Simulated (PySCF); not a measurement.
**Atomic calculation, with input and output: C**

C, configuration 1s2 2s2 2p1 3s1, multiplicity 3. Computed at this level: unrestricted HF, aug-cc-pVTZ-DK, spin-free X2C-1e, Gaussian nucleus (PySCF).

## The input
```python
from pyscf import gto, scf, dft, mp, cc
import basis_set_exchange as bse
mol = gto.M(atom="C 0 0 0", charge=0, spin=2, symmetry="D2h",
            basis=gto.basis.parse(bse.get_basis("aug-cc-pVTZ-DK", elements=["C"], fmt="nwchem")),
            nucmod="G")
mf = scf.UHF(mol).sfx2c1e()
mf.irrep_nelec = {'Ag': (3, 2), 'B2u': (1, 0)}
mf.kernel()
```

The script is an equivalent of what the driver set up; the driver started from orbitals of its own, so the log can be shorter than this script's would be, and it computed the properties (radii, ⟨L²⟩, response) afterwards. It held the occupations shell by shell, which the script's counts by irreducible representation don't always enforce.

## The program's output (extracts)
```
damping factor = 0
level_shift factor = 0
DIIS = <class 'pyscf.scf.diis.CDIIS'>
diis_start_cycle = 1
diis_space = 10
diis_damp = 0
SCF conv_tol = 1e-09
SCF conv_tol_grad = None
number electrons alpha = 4  beta = 2
cycle= 1 E= -37.4286678252385  delta_E= -0.00377  |g|= 0.0237  |ddm|= 0.0577
cycle= 2 E= -37.4290345434793  delta_E= -0.000367  |g|= 0.00746  |ddm|= 0.023
cycle= 3 E= -37.4290857740352  delta_E= -5.12e-05  |g|= 0.00064  |ddm|= 0.0152
cycle= 4 E= -37.4290872283466  delta_E= -1.45e-06  |g|= 0.000179  |ddm|= 0.00433
cycle= 5 E= -37.4290873801847  delta_E= -1.52e-07  |g|= 1.52e-05  |ddm|= 0.00192
cycle= 6 E= -37.4290873809225  delta_E= -7.38e-10  |g|= 1.12e-06  |ddm|= 0.000137
converged SCF energy = -37.4290873809225  <S^2> = 2.0065236  2S+1 = 3.0043459
```

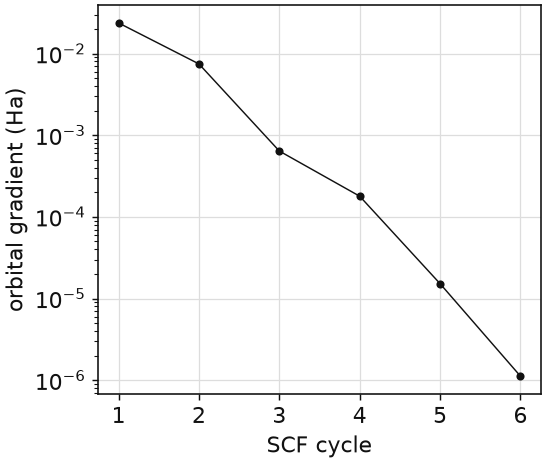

**Figure 1.** Convergence: orbital gradient against the SCF cycle. The residual falls at every step. It goes from 0.024 to 1.1×10⁻⁶ in 6 steps.

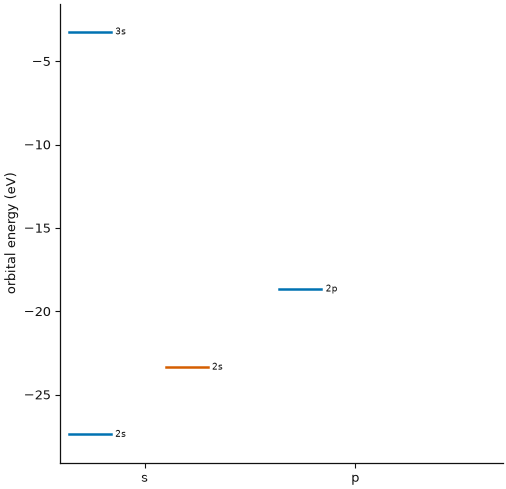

**Figure 2.** Orbital energies of the mean field, from the top down to −27.4 eV, by angular momentum, α spin at the left of each column and β at the right; ×n counts the orbitals under one label. Empty levels that the record names by l alone aren't drawn. The highest filled orbital is 3s α at −3.25 eV, the lowest empty one p α at −3.99 eV.

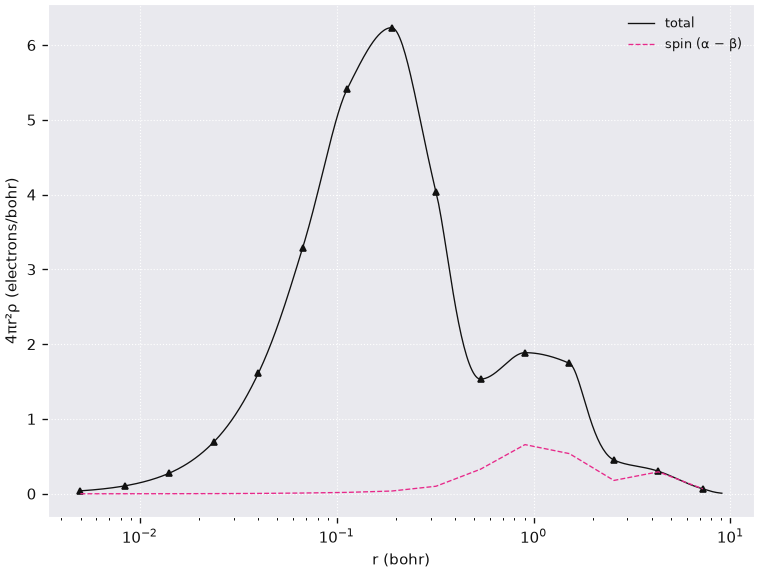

**Figure 3.** Spherically averaged radial density 4πr²ρ of the mean field and its spin part; markers are the stored points, which are sparse, and the line is a monotone interpolation between them. The largest stored value is 6.23 electrons/bohr at r = 0.19 bohr. Root-mean-square radii of the shells: 1s 0.311, 2s 1.62, 2p 1.67, 3s 5.06 bohr.

## Summary

| quantity | value |
| --- | --- |
| outcome | converged |
| total energy | −37.429087 hartree |
| ⟨S²⟩ | 2.007 |
| ⟨L²⟩ | 2.02 |
| SCF iterations | 6 |
| hardware | 1 CPU thread, shared host |
| CPU time | 1 s (integrals apart) |

## Remarks

The driver held the occupations shell by shell, and empty p levels lie below the filled 3s. This is not the ground configuration of the species. Limits: unstable response matrix: no polarizability.
